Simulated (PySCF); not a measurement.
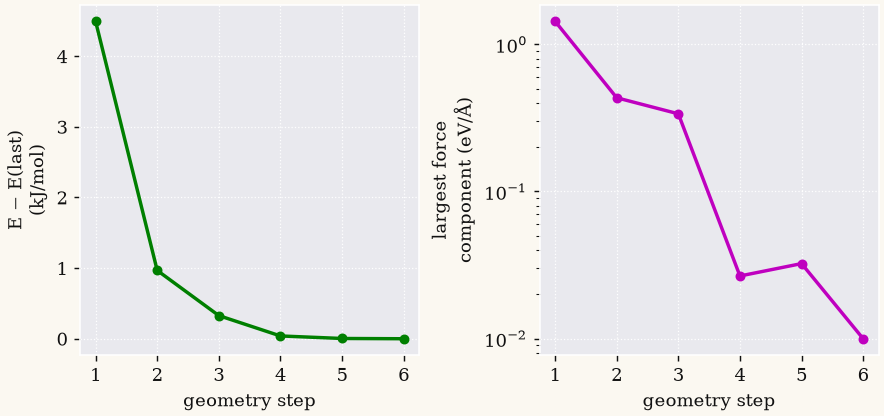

History of a geometry optimisation. The run: WOBr2 molecule, by PySCF 2.14.0, RKS-based B3LYP, W def2-SVP with ECP60, O def2-SVP, Br def2-SVP; non-relativistic Hamiltonian with scalar-relativistic core potentials; density fitting. The start has point group Cs, which is kept, and the end C2v. A held symmetry can leave a saddle point.

The optimisation met its thresholds at geometry 6, counting the start as the first. The energy fell by about 4.5 kJ/mol from the first step to the last. The largest force component goes from about 1.4 eV/Å at the start to 0.01 eV/Å at the end.

Run time: the PySCF run behind this (4 atoms in its input) took 21 s on 4 threads (processor not recorded).
